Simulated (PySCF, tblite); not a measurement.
# C4H3BBrF3: geometry, infrared bands and NMR shifts

What infrared bands and NMR shifts should C4H3BBrF3 (`FBC#C[C@@H](Br)C(F)F`) show?

Computed with tblite 0.8.0 and PySCF 2.14.0, with density-fitted response routines of our own, on a single molecule in the gas phase. Atoms are numbered from 0 throughout.

## 1. The molecule as given

12 atoms, charge 0, multiplicity 1; geometry from: force field or distance geometry start.

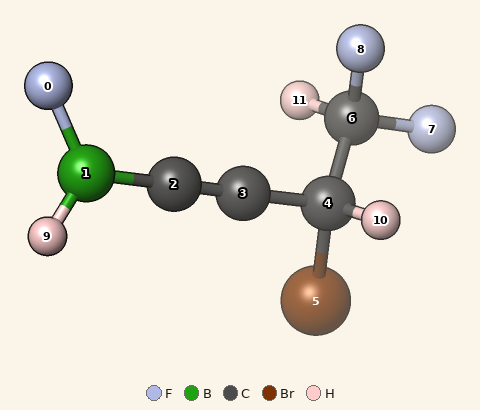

As it starts; fluorine light blue, boron green, carbon dark grey, bromine brown, hydrogen pink, atoms numbered; sticks join atoms by distance.

## 2. Relaxing the molecule with GFN2-xTB

What the job is given:

```
{"job": {"kind": "relax", "xc": "GFN2-xTB", "basis": "xTB"}, "charge": 0, "multiplicity": 1}
F      3.045800    -1.886700    -1.347500
B      2.858700    -0.514400    -0.917500
C      1.521400    -0.064800    -0.343700
C      0.448300     0.305900     0.084700
C     -0.846500     0.733600     0.637200
Br    -1.316800     2.436700    -0.176800
C     -1.926600    -0.301100     0.334500
F     -3.131000     0.124000     0.862600
F     -1.588500    -1.518800     0.920200
H      3.732200     0.262100    -1.049000
H     -0.753300     0.873400     1.725800
H     -2.042400    -0.450600    -0.756500
```

Started as:

```bash
$ OMP_NUM_THREADS=1 python probes_run.py task.json out
```

This one command runs all jobs of the session in turn.

What it wrote:

```text
step      E/eV     max force
  0    -804.78375    3.554
  1    -805.06415    2.013
  2    -805.11854    2.455
  3    -805.16238    1.208
  4    -805.16971    1.169
  5    -805.18569    0.219
  6    -805.18868    0.158
  7    -805.19054    0.124
  8    -805.19181    0.076
  9    -805.19220    0.053
 10    -805.19237    0.037
 11    -805.19251    0.035
 12    -805.19266    0.039
 13    -805.19281    0.042
 14    -805.19296    0.035
 15    -805.19312    0.033
 16    -805.19328    0.036
 17    -805.19343    0.044
 18    -805.19355    0.037
 19    -805.19364    0.023
 20    -805.19370    0.020
 21    -805.19375    0.020
 22    -805.19378    0.021
 23    -805.19382    0.017
 24    -805.19386    0.020
 25    -805.19390    0.020
 26    -805.19394    0.019
 27    -805.19398    0.018
 28    -805.19401    0.016
 29    -805.19405    0.014
 30    -805.19408    0.014
 31    -805.19410    0.011
 32    -805.19412    0.012
 33    -805.19414    0.011
 34    -805.19416    0.011
 35    -805.19418    0.010
 36    -805.19419    0.012
 37    -805.19422    0.014
 38    -805.19425    0.016
 39    -805.19429    0.016
 40    -805.19432    0.015
 41    -805.19435    0.016
 42    -805.19438    0.017
 43    -805.19441    0.017
 44    -805.19443    0.011
 45    -805.19445    0.007
```

Step by step: (not every step is listed)

```
step  energy from step 0 (eV)  largest force (eV/Å)
   0                   0.0000                3.5543
   1                  -0.2804                2.0128
   2                  -0.3348                2.4545
   3                  -0.3786                1.2084
   4                  -0.3860                1.1685
   5                  -0.4019                0.2193
   6                  -0.4049                0.1585
   7                  -0.4068                0.1238
   8                  -0.4081                0.0758
  11                  -0.4088                0.0351
  14                  -0.4092                0.0354
  17                  -0.4097                0.0436
  20                  -0.4099                0.0197
  23                  -0.4101                0.0171
  26                  -0.4102                0.0193
  29                  -0.4103                0.0142
  32                  -0.4104                0.0122
  35                  -0.4104                0.0103
  38                  -0.4105                0.0163
  40                  -0.4106                0.0146
  41                  -0.4106                0.0160
  42                  -0.4106                0.0166
  43                  -0.4107                0.0166
  44                  -0.4107                0.0111
  45                  -0.4107                0.0075
```

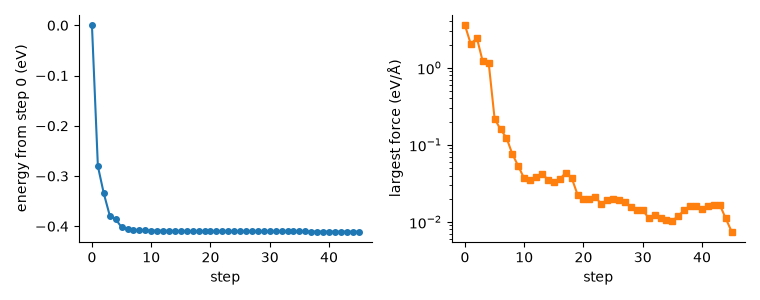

Energy and force, step by step.

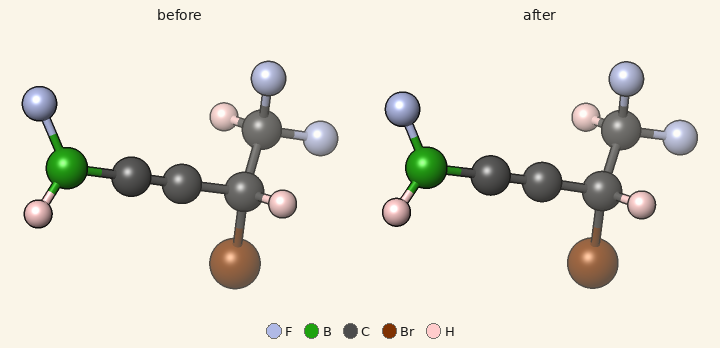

The geometry before (left) and after (right).

Close pairs (by a distance rule), those that changed most:

```
  bond  before (Å)  after (Å)  change (Å)
 F0–B1       1.450      1.311      -0.140
 C6–F8       1.393      1.352      -0.041
 C6–F7       1.382      1.348      -0.034
 C3–C4       1.471      1.438      -0.033
C4–Br5       1.945      1.976      +0.031
C4–H10       1.101      1.094      -0.007
 B1–C2       1.523      1.516      -0.007
C6–H11       1.107      1.101      -0.007
```

The next job starts from the end point, and lists it.

## 3. Infrared spectrum with GFN2-xTB

What the job is given:

```
{"job": {"kind": "ir", "xc": "GFN2-xTB", "basis": "xTB"}, "charge": 0, "multiplicity": 1}
F      3.018951    -1.768831    -1.286809
B      2.851738    -0.521028    -0.922689
C      1.515638    -0.089883    -0.349924
C      0.458778     0.259839     0.117516
C     -0.808890     0.707728     0.627818
Br    -1.304978     2.426611    -0.211032
C     -1.924861    -0.295459     0.329216
F     -3.075481     0.087956     0.917316
F     -1.608423    -1.498593     0.858076
H      3.746879     0.223332    -1.062413
H     -0.760801     0.894754     1.705042
H     -2.107350    -0.427112    -0.748145
```

What it wrote:

```text
mode    cm-1     km/mol
  1      -5.0      2.33
  2      47.6      0.95
  3      57.3      1.50
  4      94.5      0.99
  5     131.5      2.49
  6     153.7      0.70
  7     230.8      7.40
  8     293.9     10.34
  9     352.8      7.16
 10     394.6      4.28
 11     434.7     30.53
 12     488.0     23.10
 13     529.6      2.28
 14     683.9     31.50
 15     717.1     90.06
 16     796.7      9.77
 17     991.0     17.60
 18    1026.5     35.97
 19    1042.6    139.17
 20    1079.5    126.58
 21    1121.3     15.25
 22    1130.5     17.15
 23    1200.0     18.87
 24    1259.3     12.57
 25    1285.2    142.37
 26    1311.9    353.20
 27    2305.7     90.45
 28    2630.4     92.84
 29    2907.4     20.52
 30    2943.2      1.73
```

Which atoms move in the most intense modes:

```
cm⁻¹  km/mol                                 atoms
 717    90.1                      H9 49 %, B1 37 %
1026    36.0                               H9 69 %
1043   139.2             C6 61 %, F8 17 %, F7 14 %
1080   126.6            C6 48 %, H10 15 %, F7 15 %
1285   142.4  H11 47 %, C6 15 %, B1 13 %, H10 12 %
1312   353.2                      B1 52 %, F0 14 %
2306    90.5                      C3 51 %, C2 47 %
2630    92.8                               H9 92 %
```

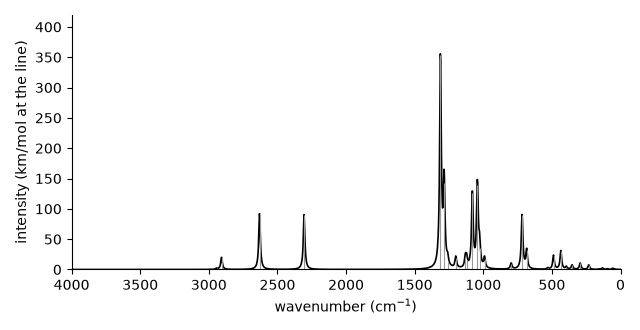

The infrared spectrum from these modes, unscaled. Lines are broadened to a width of 14 cm⁻¹ (Lorentzian).

## 4. NMR shieldings: PBE0/pcSseg-1

Same as in step 3 but for these lines:

```diff
@@ -1,2 +1,2 @@
-{"job": {"kind": "ir", "xc": "GFN2-xTB", "basis": "xTB"}, "charge": 0, "multiplicity": 1}
+{"job": {"kind": "nmr", "xc": "PBE0", "basis": "pcSseg-1"}, "charge": 0, "multiplicity": 1}
 F      3.018951    -1.768831    -1.286809
```

With the program's defaults for keys left out, this is: GIAO PBE0/pcSseg-1 NMR shielding, non-relativistic, gas phase.

What it wrote:

```text
coarse grid: 56552 points
cycle   1  E = -3051.5001635991  dE =  6.248e-02  |g| = 1.081e+00  |ddm| = 3.783e+00
cycle   2  E = -3051.2970644718  dE =  2.031e-01  |g| = 1.416e+00  |ddm| = 2.059e+00
cycle   3  E = -3051.6108698200  dE = -3.138e-01  |g| = 3.431e-01  |ddm| = 1.440e+00
cycle   4  E = -3051.6287961859  dE = -1.793e-02  |g| = 1.887e-01  |ddm| = 4.017e-01
cycle   5  E = -3051.6372000911  dE = -8.404e-03  |g| = 3.236e-02  |ddm| = 1.460e-01
cycle   6  E = -3051.6373583825  dE = -1.583e-04  |g| = 7.101e-03  |ddm| = 2.914e-02
cycle   7  E = -3051.6373693653  dE = -1.098e-05  |g| = 2.077e-03  |ddm| = 9.780e-03
cycle   8  E = -3051.6373701759  dE = -8.107e-07  |g| = 6.416e-04  |ddm| = 2.229e-03
final grid: 120048 points
cycle   9  E = -3051.6374318745  dE =  1.523e-08  |g| = 8.102e-04  |ddm| = 2.139e-03
cycle  10  E = -3051.6374317961  dE =  7.841e-08  |g| = 1.103e-03  |ddm| = 1.369e-03
cycle  11  E = -3051.6374319767  dE = -1.806e-07  |g| = 9.054e-05  |ddm| = 7.380e-04
cycle  12  E = -3051.6374319784  dE = -1.720e-09  |g| = 2.353e-05  |ddm| = 8.754e-05
cycle  13  E = -3051.6374319785  dE = -1.396e-10  |g| = 7.014e-06  |ddm| = 2.278e-05
converged SCF energy = -3051.6374319785

GIAO shielding tensors (ppm)
atom      isotropic    diamagn.    paramagn.     s11        s22        s33       span
  0 F      176.509     467.868    -291.359    -43.913     73.768    499.673    543.586
  1 B       61.226     194.197    -132.971     21.804     65.545     96.329     74.525
  2 C       83.302     256.048    -172.747      0.083      9.748    240.074    239.991
  3 C       75.827     268.810    -192.983    -18.313      5.190    240.604    258.917
  4 C      137.079     241.353    -104.275    112.880    143.478    154.878     41.998
  5 Br    1947.725    3121.744   -1174.019   1213.207   1628.058   3001.909   1788.702
  6 C       65.473     240.283    -174.810     48.749     69.980     77.689     28.940
  7 F      306.124     467.854    -161.730    215.343    336.148    366.880    151.537
  8 F      295.905     473.590    -177.685    210.181    325.105    352.427    142.246
  9 H       26.734      28.392      -1.658     24.535     25.839     29.829      5.294
 10 H       26.988      26.933       0.056     22.842     25.634     32.489      9.647
 11 H       25.688      27.410      -1.721     23.556     25.764     27.745      4.189
```

Run time: 21 s. Hardware: 1 thread of Intel Xeon 6975P-C, shared host; peak memory 0.98 GiB.

Shifts follow as δ = σ(reference) − σ, with reference shieldings (ppm) from runs at the same level and on the same kind of geometry: 1H TMS 31.72, 13C TMS 186.9, 19F CFCl3 170.9, 11B BF3·OEt2 100.1, 79Br HBr 2622. The references are single molecules in the gas phase, so shifts against H2O, NH3, PH3, H3PO4 or CFCl3 are not on the usual liquid scales and can be off by tens of ppm.

```csv
atoms,environment,σ (ppm),δ (ppm),δ scaled to CDCl3
C6,sp3 CH bonded to 2 F,65.5,121.5,116.6
C3,alkyne carbon,75.8,111.1,106.5
C2,alkyne carbon,83.3,103.6,99.2
C4,propargylic sp3 CH bonded to Br,137.1,49.8,31.9
H11,hydrogen on an sp3 CH bonded to 2 F,25.69,6.03,5.79
H9,"hydrogen on a boron bonded to C, F",26.73,4.98,–
H10,hydrogen on a propargylic sp3 CH bonded to Br,26.99,4.73,4.56
F0,fluorine bonded to B,176.5,-5.6,–
F8,fluorine of a CF2 group,295.9,-125.0,–
F7,fluorine of a CF2 group,306.1,-135.2,–
B1,"boron bonded to C, F, H",61.2,38.8,–
Br5,bromine bonded to C,1948,674,–
```

The scaled column applies a straight-line fit of computed shieldings to shifts measured in CDCl3, with any fitted terms for Cl, Br or S neighbours, and one for carbons that bear F (root-mean-square error 0.16 ppm for H, 1.9 ppm for C).

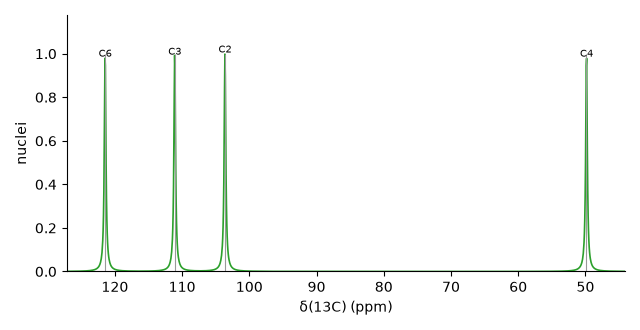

13C lines at the computed shifts, without couplings. Lines are broadened to a width of 0.29 ppm (Lorentzian).

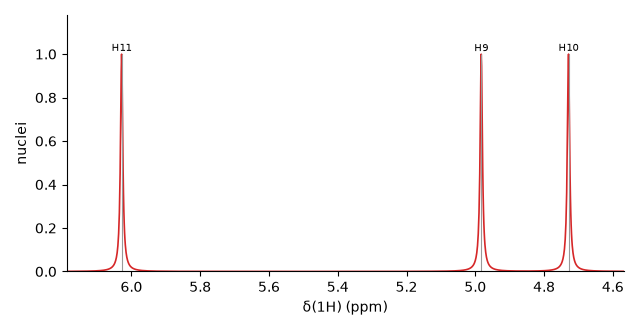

1H lines at the computed shifts, without couplings. Lines are broadened to a width of 0.01 ppm (Lorentzian).

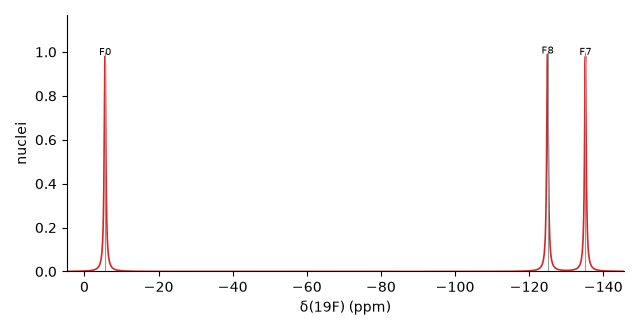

19F lines at the computed shifts, without couplings. Lines are broadened to a width of 0.52 ppm (Lorentzian).

Charges from the same density, by scheme (e):

```csv
atoms,Mulliken,IAO,Hirshfeld,ESP fit
F0,-0.27,-0.28,-0.12,-0.28
B1,0.47,0.40,0.25,0.71
C2,-0.23,-0.16,-0.11,-0.46
C3,0.24,0.01,-0.02,0.34
C4,-0.44,-0.19,-0.01,-0.81
Br5,-0.06,-0.02,-0.01,0.04
C6,0.61,0.46,0.14,0.52
F7,-0.28,-0.29,-0.10,-0.21
F8,-0.28,-0.29,-0.09,-0.19
```

ESP fit charges:

```
atom  value (e)
  F0      -0.28
  B1       0.71
  C2      -0.46
  C3       0.34
  C4      -0.81
 Br5       0.04
  C6       0.52
  F7      -0.21
  F8      -0.19
  H9      -0.17
 H10       0.41
 H11       0.09
```

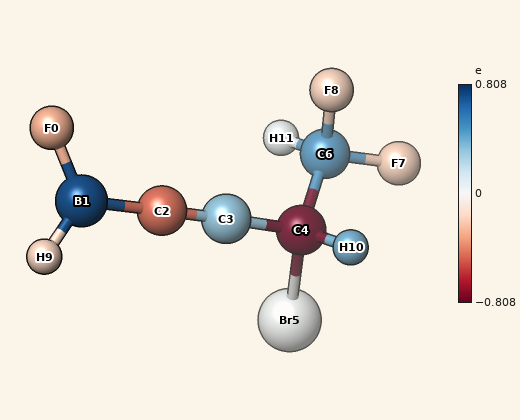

ESP fit charges, as colours on the atoms.

Mayer bond orders: F0–B1 1.17, B1–C2 1.08, C2–C3 2.46, C3–C4 0.83, C4–Br5 1.07, C4–C6 0.95, C6–F7 0.97, C6–F8 0.97.

## 5. Summary of results

| quantity | value |
| --- | --- |
| strongest single infrared mode (GFN2-xTB) | 1312 cm⁻¹, 353 km/mol |
| zero-point energy (GFN2-xTB) | 39.5 kcal/mol |
| 13C shifts against TMS (PBE0/pcSseg-1) | 121.5, 111.1, 103.6, 49.8 ppm |
| 1H shifts against TMS (PBE0/pcSseg-1) | 6.03, 4.98, 4.73 ppm |
| 19F shifts against CFCl3 (PBE0/pcSseg-1) | -5.6, -125.0, -135.2 ppm |
| 11B shifts against BF3·OEt2 (PBE0/pcSseg-1) | 38.8 ppm |
| 79Br shifts against HBr (PBE0/pcSseg-1) | 674 ppm |

Over 45 steps the energy fell by 0.411 eV; of the close pairs, F0–B1 changed most, 1.450 to 1.311 Å. The lowest mode is slightly imaginary (5i cm⁻¹), a soft motion within the noise of the Hessian, so the minimum is not strictly shown. The strongest single mode, at 1312 cm⁻¹, moves mainly B1. Unscaled tight-binding wavenumbers are off by several per cent, some by more. Its intensities can rank the bands wrongly. C4 stands next to heavy halogen, whose spin-orbit shielding this run leaves out, so the computed shift lies too far downfield, most of all for carbon beside Br or I. The most deshielded hydrogen is H11 (hydrogen on an sp3 CH bonded to 2 F), at 6.03 ppm: its carbon carries F, which withdraws density. At PBE0/pcSseg-1: The largest span, 1789 ppm, is at Br5, where the paramagnetic term is -1174 ppm. Spin-orbit coupling is left out, which matters for shieldings and couplings at and beside the heavy atoms.
